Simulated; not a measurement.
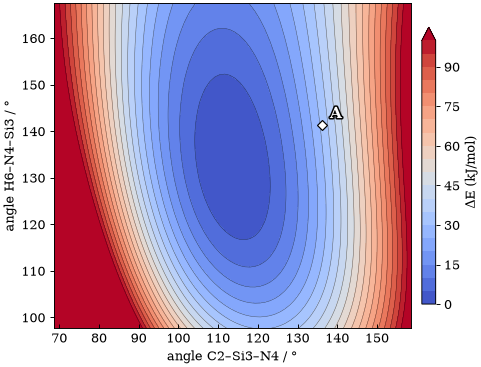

C2H2NSi, SMILES C#C[Si]=N, spin multiplicity 2. Coordinates scanned: (1) angle C2–Si3–N4; (2) angle H6–N4–Si3. Nothing is relaxed (all other coordinates rigid). Grid: 9 × 9 points. All energies are given in kJ/mol relative to the lowest grid point. These are results of UKS CAM-B3LYP-D4/def2-SVP, not measurements.

In the figure: filled contours, one colour for all values above the top of the scale, the point A. Between grid points the surface is interpolated.

Q: Which way does the force act at A, and how strong is it?

A: A, at angle C2–Si3–N4 = 136.1°, angle H6–N4–Si3 = 141.3°, is not a stationary point. The computed force is 2.5 kJ/mol for each degree towards smaller values of angle C2–Si3–N4 and 0.32 kJ/mol for each degree towards smaller values of angle H6–N4–Si3.

Timing: the run behind this (6 atoms in its input) took 9.8 min (wall time) on one thread of Intel Xeon Platinum 8259CL (Skylake/Cascade Lake). The host was shared, so the time is rough. The program was a development build.
